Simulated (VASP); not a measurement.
# Workfunction calculation of Sr$_{3}$Ti$_{2}$Au$_{8}$O$_{7}$ (part 1 of 3)

System: Sr$_{3}$Ti$_{2}$Au$_{8}$O$_{7}$ (interface cell, 20 atoms in the cell).
Method: Kohn-Sham DFT of a periodic cell, LDA, VASP PAW LDA potentials, recommended, no spin polarisation (VASP 6.6.1).

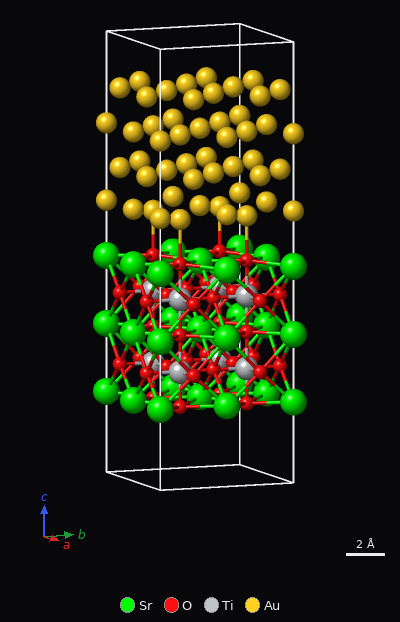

**Figure 1.** The structure (ball-and-stick view of the 2 × 2 repeat of the cell, with the vacuum cut short, seen slightly off an axis).

## INCAR
```
SYSTEM = Sr3Ti2Au8O7
  PREC = Accurate
  ENCUT = 520
  EDIFF = 1E-6
  ISMEAR = 1
  SIGMA = 0.1
  LREAL = .False.
  LASPH = .True.
  NELM = 60
  ALGO = Normal
  ISIF = 2
  LWAVE = .False.
  LCHARG = .True.
  LDIPOL = .True.
  IDIPOL = 3
  DIPOL = 0.5 0.5 0.476
  LVHAR = .True.
  LVACPOTAV = .True.
  KPAR = 4
```

## KPOINTS
```
regular mesh
0
Gamma
  9 9 1
  0 0 0
```

## POSCAR
```
Sr3Ti2Au8O7                             
1.0
    3.8601100000      0.0000000000      0.0000000000
    0.0000000000      3.8601100000      0.0000000000
    0.0000000000      0.0000000000     29.3868899400
  Sr              O               Ti              Au            
     3     7     2     8
Direct
     1.0000000000000000    0.0000000000000000    0.2179662025591896
     0.0000000000000000    0.0000000000000000    0.3432442392112837
     0.0000000000000000    0.0000000000000000    0.4686657981642366
     0.5000000000000000    0.5000000000000000    0.2107165270337571
     1.0000000000000000    0.5000000000000000    0.2766512518449981
     0.5000000000000000    0.0000000000000000    0.2766512518449981
     0.5000000000000000    0.5000000000000000    0.3427763305850684
     0.0000000000000000    0.5000000000000000    0.4083715670884567
     0.5000000000000000    0.0000000000000000    0.4083715670884567
     0.5000000000000000    0.5000000000000000    0.4747207288477984
     0.5000000000000000    0.5000000000000000    0.2753218723301746
     0.5000000000000000    0.5000000000000000    0.4094341678514183
     0.5000000000000000    0.5000000000000000    0.5570158130008206
     0.0000000000000000    0.0000000000000000    0.5707871987150041
     0.0000000000000000    0.5000000000000000    0.6395230637755662
     0.5000000000000000    0.0000000000000000    0.6395230637755662
     0.5000000000000000    0.5000000000000000    0.7130625442711940
     0.0000000000000000    0.0000000000000000    0.7135780903499135
     0.0000000000000000    0.5000000000000000    0.7865808208310382
     0.5000000000000000    0.0000000000000000    0.7865808208310382
```

Run on 4 threads of Intel Xeon (Granite Rapids), 64 GiB of memory available, shared host.

Launched with:
```bash
cat potpaw_LDA.64/Sr_sv/POTCAR potpaw_LDA.64/O/POTCAR potpaw_LDA.64/Ti_sv/POTCAR potpaw_LDA.64/Au/POTCAR > POTCAR
mpirun -np 4 vasp_std > vasp.out
```

## OSZICAR
```
N       E                     dE             d eps       ncg     rms          rms(c)
DAV:   1     0.178058358126E+04    0.17806E+04   -0.93101E+04  3420   0.163E+03
DAV:   2     0.486702402656E+02   -0.17319E+04   -0.16501E+04  3614   0.425E+02
DAV:   3    -0.145391109691E+03   -0.19406E+03   -0.19069E+03  4280   0.137E+02
DAV:   4    -0.160774534147E+03   -0.15383E+02   -0.15307E+02  5000   0.332E+01
DAV:   5    -0.161833427224E+03   -0.10589E+01   -0.10576E+01  5144   0.698E+00    0.514E+01
DAV:   6    -0.350003811009E+03   -0.18817E+03   -0.78670E+02  5120   0.902E+01    0.128E+02
DAV:   7    -0.120965854794E+03    0.22904E+03   -0.15649E+03  5014   0.702E+01    0.385E+01
DAV:   8    -0.229589239657E+03   -0.10862E+03   -0.51073E+02  5228   0.732E+01    0.848E+01
DAV:   9    -0.186025447259E+03    0.43564E+02   -0.40378E+02  4536   0.390E+01    0.503E+01
DAV:  10    -0.143218288434E+03    0.42807E+02   -0.29480E+02  4584   0.467E+01    0.220E+01
DAV:  11    -0.140012745654E+03    0.32055E+01   -0.13756E+02  5040   0.356E+01    0.159E+01
DAV:  12    -0.136041921128E+03    0.39708E+01   -0.18131E+01  4904   0.190E+01    0.780E+00
DAV:  13    -0.135108105863E+03    0.93382E+00   -0.49151E+00  4992   0.107E+01    0.557E+00
DAV:  14    -0.134879971975E+03    0.22813E+00   -0.80202E-01  4368   0.405E+00    0.410E+00
DAV:  15    -0.134571852055E+03    0.30812E+00   -0.56495E-01  5192   0.440E+00    0.253E+00
DAV:  16    -0.134464056821E+03    0.10780E+00   -0.29943E-01  4634   0.246E+00    0.229E+00
DAV:  17    -0.134367809118E+03    0.96248E-01   -0.11681E-01  4776   0.183E+00    0.147E+00
DAV:  18    -0.134328871538E+03    0.38938E-01   -0.49561E-02  4584   0.124E+00    0.137E+00
DAV:  19    -0.134284398251E+03    0.44473E-01   -0.36686E-02  4786   0.120E+00    0.104E+00
DAV:  20    -0.134258399920E+03    0.25998E-01   -0.25976E-02  4546   0.637E-01    0.883E-01
DAV:  21    -0.134237728807E+03    0.20671E-01   -0.11327E-02  4790   0.588E-01    0.755E-01
DAV:  22    -0.134224404447E+03    0.13324E-01   -0.98158E-03  4584   0.502E-01    0.676E-01
DAV:  23    -0.134221329821E+03    0.30746E-02   -0.39431E-03  4584   0.261E-01    0.608E-01
DAV:  24    -0.134209684090E+03    0.11646E-01   -0.38252E-03  4560   0.484E-01    0.523E-01
DAV:  25    -0.134201685272E+03    0.79988E-02   -0.49205E-03  4848   0.503E-01    0.401E-01
DAV:  26    -0.134196163492E+03    0.55218E-02   -0.27010E-03  4680   0.398E-01    0.346E-01
DAV:  27    -0.134193492362E+03    0.26711E-02   -0.16190E-03  4240   0.241E-01    0.348E-01
DAV:  28    -0.134190860521E+03    0.26318E-02   -0.48909E-04  4694   0.195E-01    0.326E-01
DAV:  29    -0.134184075235E+03    0.67853E-02   -0.17939E-03  5258   0.525E-01    0.254E-01
DAV:  30    -0.134182224796E+03    0.18504E-02   -0.13781E-03  4226   0.229E-01    0.220E-01
DAV:  31    -0.134181133805E+03    0.10910E-02   -0.59206E-04  4484   0.158E-01    0.198E-01
DAV:  32    -0.134181080986E+03    0.52819E-04   -0.28202E-04  3824   0.494E-02    0.194E-01
DAV:  33    -0.134181064598E+03    0.16388E-04   -0.16724E-05  5048   0.102E-02    0.193E-01
DAV:  34    -0.134180823337E+03    0.24126E-03   -0.10732E-05  4232   0.339E-02    0.186E-01
DAV:  35    -0.134177188378E+03    0.36350E-02   -0.19881E-03  4830   0.627E-01    0.117E-01
DAV:  36    -0.134176636766E+03    0.55161E-03   -0.11271E-03  4272   0.164E-01    0.100E-01
DAV:  37    -0.134176938627E+03   -0.30186E-03   -0.26885E-04  3848   0.855E-02    0.992E-02
DAV:  38    -0.134176800665E+03    0.13796E-03   -0.26575E-05  4360   0.379E-02    0.943E-02
DAV:  39    -0.134176552474E+03    0.24819E-03   -0.34395E-05  4984   0.644E-02    0.856E-02
DAV:  40    -0.134175666468E+03    0.88601E-03   -0.32393E-04  5384   0.262E-01    0.709E-02
DAV:  41    -0.134175398784E+03    0.26768E-03   -0.36990E-04  4656   0.120E-01    0.745E-02
DAV:  42    -0.134175407428E+03   -0.86443E-05   -0.13805E-04  3640   0.333E-02    0.788E-02
DAV:  43    -0.134175407816E+03   -0.38791E-06   -0.62803E-06  4440   0.595E-03
   1 F= -.13417541E+03 E0= -.13417503E+03  d E =-.114594E-02
```

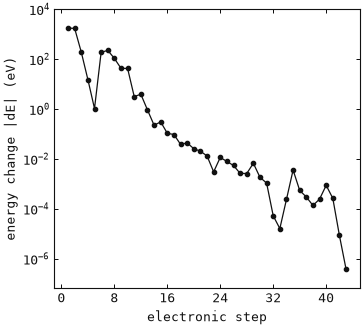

**Figure 2.** Convergence of the self-consistent field: energy change |dE| against the electronic step. It takes 43 electronic steps. The density is held fixed in the first few steps, and dE rises again when its update begins.

## Parts of OUTCAR
```
SYSTEM = Sr3Ti2Au8O7
   PREC = Accurate
   ENCUT = 520
   EDIFF = 1E-6
   ISMEAR = 1
   LREAL = .False.
   LASPH = .True.
   NELM = 60
   ISIF = 2

 ion  position               nearest neighbor table
   1  0.000  0.000  0.218-   5 2.59   6 2.59   5 2.59   6 2.59   4 2.74   4 2.74   4 2.74   4 2.74
                            11 3.21  11 3.21  11 3.21  11 3.21   2 3.68
   2  0.000  0.000  0.343-   8 2.72   9 2.72   8 2.72   9 2.72   7 2.73   7 2.73   7 2.73   7 2.73
                             6 2.75   5 2.75   6 2.75   5 2.75  12 3.35  12 3.35  12 3.35  12 3.35
   3  0.000  0.000  0.469-   8 2.62   9 2.62   8 2.62   9 2.62  10 2.74  10 2.74  10 2.74  10 2.74
                            14 3.00  12 3.24  12 3.24  12 3.24  12 3.24   2 3.69  13 3.77  13 3.77
   4  0.500  0.500  0.211-  11 1.90   1 2.74   1 2.74   1 2.74   1 2.74
   5  0.000  0.500  0.277-  11 1.93  11 1.93   1 2.59   1 2.59   2 2.75   2 2.75
   6  0.500  0.000  0.277-  11 1.93  11 1.93   1 2.59   1 2.59   2 2.75   2 2.75
   7  0.500  0.500  0.343-  12 1.96  11 1.98   2 2.73   2 2.73   2 2.73   2 2.73
   8  0.000  0.500  0.408-  12 1.93  12 1.93   3 2.62   3 2.62   2 2.72   2 2.72
   9  0.500  0.000  0.408-  12 1.93  12 1.93   3 2.62   3 2.62   2 2.72   2 2.72
  10  0.500  0.500  0.475-  12 1.92  13 2.42   3 2.74   3 2.74   3 2.74   3 2.74
  11  0.500  0.500  0.275-   4 1.90   5 1.93   6 1.93   6 1.93   5 1.93   7 1.98   1 3.21   1 3.21
                             1 3.21   1 3.21   2 3.38   2 3.38   2 3.38   2 3.38
  12  0.500  0.500  0.409-  10 1.92   9 1.93   8 1.93   9 1.93   8 1.93   7 1.96   3 3.24   3 3.24
                             3 3.24   3 3.24   2 3.35   2 3.35   2 3.35   2 3.35
  13  0.500  0.500  0.557-  10 2.42  14 2.76  14 2.76  14 2.76  14 2.76  16 3.10  16 3.10  15 3.10
                            15 3.10   3 3.77   3 3.77   3 3.77   3 3.77
  14  0.000  0.000  0.571-  13 2.76  13 2.76  13 2.76  13 2.76  15 2.79  16 2.79  16 2.79  15 2.79
                             3 3.00
  15  0.000  0.500  0.640-  16 2.73  16 2.73  16 2.73  16 2.73  14 2.79  14 2.79  17 2.90  17 2.90
                            18 2.91  18 2.91  13 3.10  13 3.10
  16  0.500  0.000  0.640-  15 2.73  15 2.73  15 2.73  15 2.73  14 2.79  14 2.79  17 2.90  17 2.90
                            18 2.91  18 2.91  13 3.10  13 3.10
  17  0.500  0.500  0.713-  18 2.73  18 2.73  18 2.73  18 2.73  20 2.90  20 2.90  19 2.90  19 2.90
                            15 2.90  16 2.90  16 2.90  15 2.90
  18  0.000  0.000  0.714-  17 2.73  17 2.73  17 2.73  17 2.73  19 2.89  20 2.89  20 2.89  19 2.89
                            16 2.91  15 2.91  16 2.91  15 2.91
  19  0.000  0.500  0.787-  20 2.73  20 2.73  20 2.73  20 2.73  18 2.89  18 2.89  17 2.90  17 2.90

  20  0.500  0.000  0.787-  19 2.73  19 2.73  19 2.73  19 2.73  18 2.89  18 2.89  17 2.90  17 2.90

  LATTYP: Found a simple tetragonal cell.
 ALAT       =     3.8601100000
 C/A-ratio  =     7.6129669724

  Lattice vectors:

 A1 = (   3.8601100000,   0.0000000000,   0.0000000000)
 A2 = (   0.0000000000,   3.8601100000,   0.0000000000)
 A3 = (   0.0000000000,   0.0000000000,  29.3868899400)

Analysis of symmetry for initial positions (statically):
=====================================================================
 Subroutine PRICEL returns:
 Original cell was already a primitive cell.

 Routine SETGRP: Setting up the symmetry group for a
 simple tetragonal supercell.

 Subroutine GETGRP returns: Found  8 space group operations
 (whereof  8 operations were pure point group operations)
 out of a pool of 16 trial point group operations.

The static configuration has the point symmetry C_4v.

Analysis of symmetry for dynamics (positions and initial velocities):
=====================================================================
 Subroutine PRICEL returns:
 Original cell was already a primitive cell.

 Routine SETGRP: Setting up the symmetry group for a
 simple tetragonal supercell.

 Subroutine GETGRP returns: Found  8 space group operations
 (whereof  8 operations were pure point group operations)
 out of a pool of 16 trial point group operations.

The dynamic configuration has the point symmetry C_4v.

 Subroutine INISYM returns: Found  8 space group operations
 (whereof  8 operations are pure point group operations),
 and found     1 'primitive' translations

----------------------------------------------------------------------------------------

                                     Primitive cell

  volume of cell :     437.8779

  direct lattice vectors                    reciprocal lattice vectors
     3.860110000  0.000000000  0.000000000     0.259059975  0.000000000  0.000000000
     0.000000000  3.860110000  0.000000000     0.000000000  0.259059975  0.000000000
     0.000000000  0.000000000 29.386889940     0.000000000  0.000000000  0.034028780

  length of vectors
     3.860110000  3.860110000 29.386889940     0.259059975  0.259059975  0.034028780

  position of ions in fractional coordinates (direct lattice)
     0.000000000  0.000000000  0.217966203
     0.000000000  0.000000000  0.343244239
     0.000000000  0.000000000  0.468665798
     0.500000000  0.500000000  0.210716527
     0.000000000  0.500000000  0.276651252
     0.500000000  0.000000000  0.276651252
     0.500000000  0.500000000  0.342776331
     0.000000000  0.500000000  0.408371567
     0.500000000  0.000000000  0.408371567
     0.500000000  0.500000000  0.474720729
     0.500000000  0.500000000  0.275321872
     0.500000000  0.500000000  0.409434168
     0.500000000  0.500000000  0.557015813
     0.000000000  0.000000000  0.570787199
     0.000000000  0.500000000  0.639523064
     0.500000000  0.000000000  0.639523064
     0.500000000  0.500000000  0.713062544
     0.000000000  0.000000000  0.713578090
     0.000000000  0.500000000  0.786580821
     0.500000000  0.000000000  0.786580821

  ion indices of the primitive-cell ions
   primitive index   ion index
                 1           1
                 2           2
                 3           3
                 4           4
                 5           5
                 6           6
                 7           7
                 8           8
                 9           9
                10          10
                11          11
                12          12
                13          13
                14          14
                15          15
                16          16
                17          17
                18          18
                19          19
                20          20

----------------------------------------------------------------------------------------

 KPOINTS: regular mesh

Automatic generation of k-mesh.
 Grid dimensions read from file:
 generate k-points for:    9    9    1

 Generating k-lattice:

  Cartesian coordinates                     Fractional coordinates (reciprocal lattice)
     0.028784442  0.000000000  0.000000000     0.111111111  0.000000000  0.000000000
     0.000000000  0.028784442  0.000000000     0.000000000  0.111111111  0.000000000
     0.000000000  0.000000000  0.034028780     0.000000000  0.000000000  1.000000000

  Length of vectors
     0.028784442  0.028784442  0.034028780

  Shift w.r.t. Gamma in fractional coordinates (k-lattice)
     0.000000000  0.000000000  0.000000000

 Subroutine IBZKPT returns following result:
 ===========================================

 Found     15 irreducible k-points:

 Following reciprocal coordinates:
            Coordinates               Weight
  0.000000  0.000000  0.000000      1.000000
  0.111111  0.000000  0.000000      4.000000
  0.222222  0.000000  0.000000      4.000000
  0.333333  0.000000  0.000000      4.000000
  0.444444  0.000000  0.000000      4.000000
  0.111111  0.111111  0.000000      4.000000
  0.222222  0.111111  0.000000      8.000000
  0.333333  0.111111  0.000000      8.000000
  0.444444  0.111111  0.000000      8.000000
  0.222222  0.222222  0.000000      4.000000
  0.333333  0.222222  0.000000      8.000000
  0.444444  0.222222  0.000000      8.000000
  0.333333  0.333333  0.000000      4.000000
  0.444444  0.333333  0.000000      8.000000
  0.444444  0.444444  0.000000      4.000000
```

Run time: the VASP run behind this took 8.4 min (wall time) on 4 MPI ranks of Intel Xeon 6975P-C (Granite Rapids). The machine was shared with other jobs, which can slow a run.
